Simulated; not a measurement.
# Single-point calculation of Eu

- system: Eu (2 atoms in the cell)
- method: DFT, PBE, all-electron PAW with datasets made for the crystal, scalar-relativistic, spin-polarised

It belongs to a series of runs on one base structure; here: volume scaled by 1, crystal datasets. Figures and captions count atoms from 1; the log counts them from 0 in places.

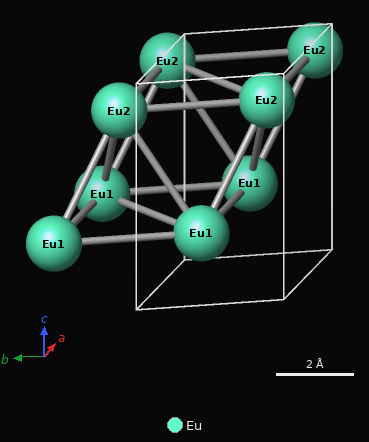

Fig. 1: The input geometry (ball-and-stick view of the cell of the calculation, repeated 2 × 2 × 1, seen at an oblique angle; atoms are numbered from 1 in the order of the input). An atom can appear more than once, as a periodic image. Near neighbours in the periodic cell (some may lie outside the picture): Eu has 12 Eu at 3.88 to 3.93 Å.

## Input file
```yaml
crystal:
  lattice:
    - [3.9286687184, 0.0, 0.0]
    - [-1.9643343592, 3.4023269132, 0.0]
    - [0.0, 0.0, 6.3023186568]
  atoms:
    - { symbol: Eu, position: [0.3333333333, 0.6666666667, 0.25], spin: 7.0 }
    - { symbol: Eu, position: [0.6666666667, 0.3333333333, 0.75], spin: 7.0 }
magnetization:
  spin_polarized: true
kpoints:
  mp_grid: { grid: [12, 12, 7] }
scf:
  occupations: { method: fermi_dirac, width: 0.1 }
hamiltonian:
  xc: pbe
  pseudopotentials: { kind: all_electron, datasets: crystal }
output:
  forces: true
  stress: true
  eigenvalues: true
```

Run on 1 thread of Arm Neoverse V1, 24 GiB of memory available, shared host.

Run as:
```bash
dft run input.yaml --threads 1 --pin off --max-ram 3072MiB --backend cpu --events-out ev --progress --plain --runs-dir out
```

## What the program printed
```
hamiltonian.pseudopotentials.datasets: crystal makes datasets for this crystal and solves the spheres of its atoms anew in each pass: cutoff 260.0 eV, the density's 1040.0 eV; recipe a54a784bf13a.33, for an error of 0.50 meV an atom under PBE, 1.0 meV for the cell; an energy difference from a run of another recipe may be off by several times the error for the cell, under r2SCAN by more, where some 0.1 meV an atom stays at smaller errors; Eu in spheres of 1.376 Å, 17 of its electrons in bands
band count auto-derived: 35 (N_el = 34.0; filled up to band 17; 29 by the electrons, moments and atoms)
Engine: dft, aarch64-unknown-linux-gnu
Pseudopotentials: kind: all_electron
Pseudopotential: Eu, paw, valence charge 17, recommended cutoff 260 eV (normal), crystal/all_electron/pbe/scalar/gaussian/Eu, Koelling and Harmon's equation, gaussian nucleus
Functional definition: PBE
  parameter kappa = 0.804
  parameter beta = 0.06672455060314922
  exchange = pbe_x(kappa = kappa, mu = beta*pi^2/3)
  correlation = pbe_c(beta = beta)
a search for the magnetic state begins, with frozen cores and fixed partial waves. It gives no result and prints no iterations
the search for the magnetic state of this step took 12 SCF iterations with frozen cores. It stayed in its first state, in which the spheres begin
Crystal: 2 atoms, lattice volume = 84.241 Å³
Basis set: ecut = 260 eV, 785 PW (Γ), exchange–correlation on 48×48×72 points (8 copies of the dense FFT grid, shifted against one another)
Bands: 35, of which v1, the nominal top of the filled ones, is band 17 counted from 1 (16 counted from 0)
Symmetry: 24 space group operations
Space group: P63/mmc (ITA 194), of the structure as read, at distance tolerance 4.4e-5 Å
Magnetic group: BNS 194.263 (UNI 1493), of the structure as read, at distance tolerance 4.4e-5 Å
k-points: 76 of 1008
Non-local potential: Eu, projectors of the file, l = 0: 2, l = 1: 2, l = 2: 1, l = 3: 2
PAW form: soft (Blöchl's): semilocal exchange-correlation on the pseudo side does not see the compensation charge
PAW one-centre angular grid: Eu, 590 points (default); XC on its mesh's 1841 points in the sphere
Initial density: read from a saved state, or passed on in memory by an earlier SCF of this step, an earlier step, the calling program or the single point that the run made first
Starting moments: Σ|m| = 14 μB on 2 of 2 sites; this step starts from the density that it was given
Initial wavefunctions: pseudopotential atomic-orbital guess
Functional: x = pbe(κ = 0.804, μ = 0.2195149727645171), c = pbe(β = 0.06672455060314922)
iter 1 solved again at ethr=2.46e-3 eV; its pass at ethr=1.00e-1 eV (dr2=8.37e-1 eV) is discarded
SCF iter   1: F=—  HF=-590142.956479 eV  |F-HF|=—  |Δ(HF+E_count)|=         —  Δρ=3.03e-2 (↑3.03e-2 ↓2.22e-3)  dr2=8.04e-1  dr2_m=1.64e-1  M=15.282 μB ∫|m|=15.282 μB  β_m=0.30  ethr=2.46e-3  ⟨swp⟩=2.6  Hψ=28377  notcnv=0
preconditioner: auto → Kerker (q_TF=auto, 2.345 Å⁻¹)  [metal: Δε(μ)=0.011 eV  Ē_g=12.085 eV  σ=0.100 eV  W_gap=0.03  n_scr=22 (ndim 8)  ℏωp=22.2 eV  f_vac=0.000  D(μ)=2.98/eV (n_scr^D=22)]
spin=Collinear: Kerker preconditioning applied to the charge; magnetization (m = ρ↑ − ρ↓) channel mixes plain (no charge-response kernel on spin).
iter 2 solved again at ethr=1.70e-4 eV; its pass at ethr=2.36e-3 eV (dr2=5.77e-2 eV) is discarded
SCF iter   2: F=—  HF=-590142.800206 eV  |F-HF|=—  |Δ(HF+E_count)|=   1.56e-1  Δρ=8.58e-3 (↑8.58e-3 ↓1.49e-3)  dr2=5.63e-2  dr2_m=1.32e-2  M=15.128 μB ∫|m|=15.128 μB  β_m=0.32  ethr=1.70e-4  ⟨swp⟩=2.4  Hψ=22773  notcnv=0
SCF iter   3: F=—  HF=-590142.724050 eV  |F-HF|=—  |Δ(HF+E_count)|=   7.62e-2  Δρ=8.94e-3 (↑8.94e-3 ↓1.24e-3)  dr2=7.64e-2  dr2_m=1.38e-2  M=15.158 μB ∫|m|=15.158 μB  β_m=0.46  ethr=1.66e-4  ⟨swp⟩=2.0  Hψ=9134  notcnv=0
SCF iter   4: F=—  HF=-590142.690105 eV  |F-HF|=—  |Δ(HF+E_count)|=   3.39e-2  Δρ=7.90e-3 (↑7.90e-3 ↓1.05e-3)  dr2=5.21e-2  dr2_m=1.31e-2  M=15.010 μB ∫|m|=15.010 μB  β_m=0.73  ethr=1.66e-4  ⟨swp⟩=3.0  Hψ=11785  notcnv=0  defer=3
SCF iter   5: F=—  HF=-590142.688483 eV  |F-HF|=—  |Δ(HF+E_count)|=   1.62e-3  Δρ=1.05e-3 (↑1.05e-3 ↓3.35e-4)  dr2=1.19e-3  dr2_m=1.47e-4  M=15.064 μB ∫|m|=15.064 μB  β_m=0.81  ethr=1.53e-4  ⟨swp⟩=2.0  Hψ=9178  notcnv=0  defer=2
SCF iter   6: F=—  HF=-590142.697770 eV  |F-HF|=—  |Δ(HF+E_count)|=   9.29e-3  Δρ=1.39e-3 (↑1.39e-3 ↓2.02e-4)  dr2=2.08e-3  dr2_m=4.21e-4  M=15.086 μB ∫|m|=15.086 μB  β_m=0.81  ethr=3.50e-6  ⟨swp⟩=2.0  Hψ=20947  notcnv=0  defer=1
SCF iter   7: F=—  HF=-590142.698014 eV  |F-HF|=—  |Δ(HF+E_count)|=   2.45e-4  Δρ=1.40e-3 (↑1.40e-3 ↓1.13e-4)  dr2=1.79e-3  dr2_m=4.11e-4  M=15.089 μB ∫|m|=15.089 μB  β_m=0.90  ethr=3.50e-6  ⟨swp⟩=2.0  Hψ=8100  notcnv=0  defer=1
SCF iter   8: F=—  HF=-590142.697534 eV  |F-HF|=—  |Δ(HF+E_count)|=   4.81e-4  Δρ=5.17e-4 (↑5.17e-4 ↓6.20e-5)  dr2=2.48e-4  dr2_m=5.99e-5  M=15.070 μB ∫|m|=15.070 μB  β_m=0.79  ethr=3.50e-6  ⟨swp⟩=2.5  Hψ=8915  notcnv=0  defer=1
SCF iter   9: F=—  HF=-590142.697538 eV  |F-HF|=—  |Δ(HF+E_count)|=   4.52e-6  Δρ=5.34e-4 (↑5.34e-4 ↓4.80e-5)  dr2=2.82e-4  dr2_m=5.85e-5  M=15.069 μB ∫|m|=15.069 μB  β_m=0.89  ethr=7.29e-7  ⟨swp⟩=2.0  Hψ=11479  notcnv=0  defer=1
SCF iter  10: F=—  HF=-590142.697507 eV  |F-HF|=—  |Δ(HF+E_count)|=   3.14e-5  Δρ=1.73e-4 (↑1.73e-4 ↓1.60e-5)  dr2=3.27e-5  dr2_m=5.74e-6  M=15.073 μB ∫|m|=15.073 μB  β_m=0.63  ethr=7.29e-7  ⟨swp⟩=2.0  Hψ=8100  notcnv=0  defer=1
SCF iter  11: F=—  HF=-590142.697505 eV  |F-HF|=—  |Δ(HF+E_count)|=   1.79e-6  Δρ=6.49e-6 (↑6.49e-6 ↓4.92e-6)  dr2=4.18e-8  dr2_m=1.98e-8  M=15.075 μB ∫|m|=15.075 μB  β_m=0.63  ethr=9.60e-8  ⟨swp⟩=2.0  Hψ=8100  notcnv=0  defer=1
SCF iter  12: F=-590142.697505 eV  HF=-590142.697505 eV  |F-HF|=2.36e-8  |Δ(HF+E_count)|=   2.72e-7  Δρ=3.80e-6 (↑2.33e-6 ↓3.80e-6)  dr2=8.28e-9  dr2_m=4.93e-9  M=15.075 μB ∫|m|=15.075 μB  ethr=1.23e-10  ⟨swp⟩=4.8  Hψ=12637  notcnv=0  defer=1
SCF 1 converged in 12 iterations: F = -590142.697505 eV  dr2 = 8.28e-9
  Residual-converged pass: ⟨swp⟩=3.0  Hψ=7864  notcnv=0  max |occ|·‖R‖ = 5.2e-6 eV (tolerance 5.3e-6 eV)  dr2=8.31e-9  dr2_m=4.93e-9  dr2_onsite=1.14e-8  max |Δocc| = 2.2e-9
  greatest PAW one-centre occupation: 1.001 electrons in one spin orbital (limit 2), on the Eu atom at site 1 (counted from 0), in its partial waves of l = 0
```

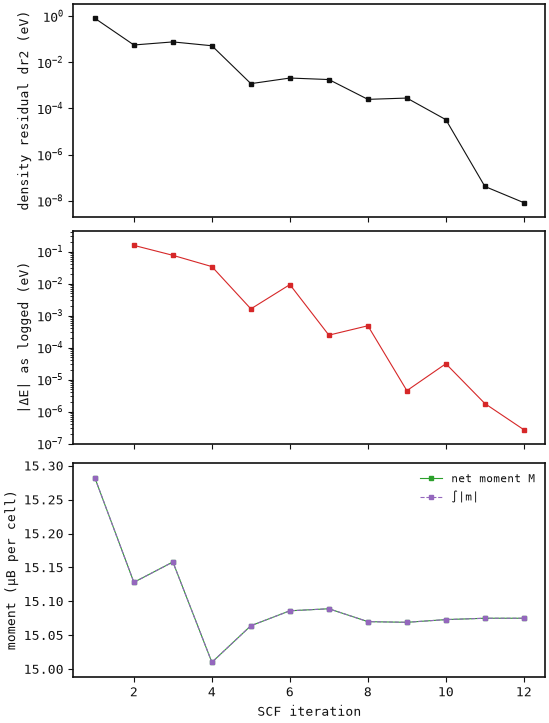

Fig. 2: Convergence of the self-consistent field: density residual dr2, size of the energy change and magnetic moment against the SCF iteration. The residual falls almost steadily, with no more than small rises. The net moment goes from 15.3 to 15.1 μB per cell.

```
SCF converged after 12 iterations
Magnetization: 15.0747 μB (24.5374 up, 9.4626 down)
Absolute magnetization: 15.0747 μB (∫|ρ↑−ρ↓|)
Spin contamination: -0.0098 ħ² per cell (⟨S²⟩ above its minimum at these occupations)
Per-site moments (μB) at R_I (Å): [(7.174788560144504, 1.6015743585097373), (7.174788560144503, 1.6015743585097373)]
Free energy (F): -590142.697505 eV
Harris-Foulkes:  -590142.697505 eV  (|F-HF|=2.36e-8)
Internal energy: -590142.543838 eV  (E = F + TS)
E sigma→0 (E₀):  -590142.620672 eV
Entropy (-TS):   -0.153667 eV (-76.834 meV/atom)
Past the cutoff: the bands carry plane waves up to 1.75 times it, of which those up to 1.5 times it add -0.002235 eV an atom, each by itself; the spheres take 0.001654 eV an atom off the energy for waves past 1.75 times it
By the cutoff:   a pressure is off by up to 0.012 GPa (1.2 times the spheres' own share and the shells' term, over an atom's volume, and 0.004 GPa: a bound that held against runs at twice the plane waves)
Past the cutoffs: a stress includes 0.0092 GPa for waves and charges beyond them, in addition to the slope of what the spheres take
In the spheres:  the bands' charges fall short by 5.7e-6 e at most (sound up to 1e-3)
Fermi energy:    10.827789 eV
--- Per-component energies (eV) ---
  E_band       = -33.355160
  E_kinetic    = 446.376599
  E_local      = -3533.785094  (includes V_loc(G=0)·N_el)
  E_nonlocal   = 420.491938
  E_hartree    = 1649.723418
  E_xc         = -217.104725
  E_vxc        = -281.267707  (∫ρ·V_xc dr)
  E_paw        = -594731.979224  (= ΣΔE_a)
  E_vpaw       = -9662.586897  (= ΣTr[D̂ρ^β])
  E_ewald      = -3454.238848
  E_smearing   = -0.153667  (= −TS)
  E_closure    = 9277.972097  (closes the sum)
  Σ components = -590142.697505   (vs F -590142.697505, Δ=0.00e0)
  The terms above E_closure are by the made datasets' own strengths, without shells solved beside the bands.
--- Forces (eV/Å), atoms counted from 1 ---
  atom   1  Eu    -0.00000000     0.00000000    -0.00000000
  atom   2  Eu    -0.00000000    -0.00000000     0.00000000
  max |Σ_I F_I| component: 2.31e-17 eV/Å
--- Stress (GPa, compression-positive) ---
        0.063668      -0.000000      -0.000000
        0.000000       0.063668      -0.000000
       -0.000000      -0.000000       0.072170
  P = ⅓ Tr σ = 0.0665 GPa (0.665 kbar)
--- Band table (eV; the first three rows and the last of 152) ---
  k-point 0 ↑: bands = ["-30.6961", "-30.6612", "-9.7520", "-9.3631", "-9.3631", "-9.2974", "-9.2974", "-9.2898", "6.4243", "9.0206", "10.2041", "10.2214", "10.2539", "10.2883", "10.2883", "10.2891", "10.2891", "10.2984", "10.3210", "10.3210", "10.3619", "10.3619", "10.3966", "10.4024", "11.5009", "12.6176", "12.6176", "12.7414", "13.1630", "13.1630", "13.7114"]
  k-point 1 ↑: bands = ["-30.6944", "-30.6630", "-9.7303", "-9.3599", "-9.3599", "-9.3140", "-9.3007", "-9.3007", "6.5397", "8.9058", "10.1959", "10.2248", "10.2321", "10.2705", "10.2705", "10.3039", "10.3049", "10.3049", "10.3141", "10.3141", "10.3766", "10.3766", "10.3969", "10.4021", "11.4615", "12.5562", "12.5562", "12.6273", "13.0676", "13.0676", "13.8980"]
  k-point 2 ↑: bands = ["-30.6896", "-30.6678", "-9.6690", "-9.3811", "-9.3508", "-9.3508", "-9.3098", "-9.3098", "6.8722", "8.5397", "10.1823", "10.1837", "10.2509", "10.2605", "10.2605", "10.2825", "10.2825", "10.3024", "10.3438", "10.3438", "10.3921", "10.3921", "10.3977", "10.4013", "11.4690", "12.3315", "12.4820", "12.4820", "12.8529", "12.8529", "14.3305"]
  k-point 75 ↓: bands = ["-27.5181", "-27.5181", "-7.3259", "-7.3259", "-7.2287", "-7.1889", "-6.9816", "-6.9816", "11.4641", "11.4698", "11.4698", "11.5125", "12.4154", "12.4154", "14.0363", "14.3129", "14.7299", "14.7299", "14.9749", "14.9749", "15.1067", "15.1254", "15.1254", "15.1277", "15.1437", "15.1437", "15.1746", "15.1746", "15.4580", "15.6272", "16.7566"]
```

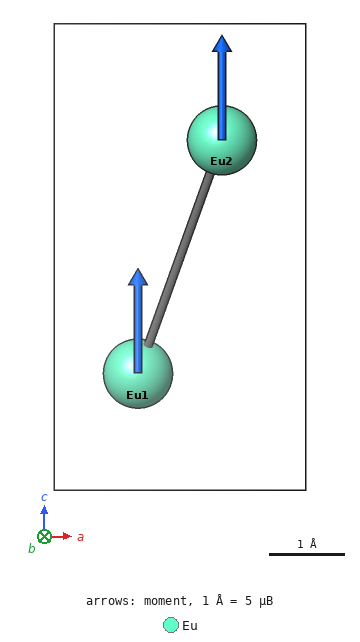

Fig. 3: Magnetic moments of the sites as blue arrows (ball-and-stick view of the cell of the calculation, along the b axis; atoms are numbered from 1 in the order of the input); small moments hardly show. The run is collinear, so the axis drawn is arbitrary. Site moments: Eu1, Eu2 (7.17 μB). They are counted near the atoms and needn't add up to the moment of the cell.

## Results in brief

| quantity | value |
| --- | --- |
| outcome | converged |
| space group (tolerance 0.01 Å) | P6₃/mmc (194) |
| electrons in bands (core shells apart) | 34 |
| free energy | −590142.6975 eV |
| Fermi energy | 10.828 eV |
| net moment of the cell | 15.07 μB |
| integrated absolute moment | 15.07 μB |
| pressure | 0.07 GPa |
| largest force (length of the vector) | under 0.001 eV/Å |
| wall time | 1.7 min |
| peak memory | 1 GiB |
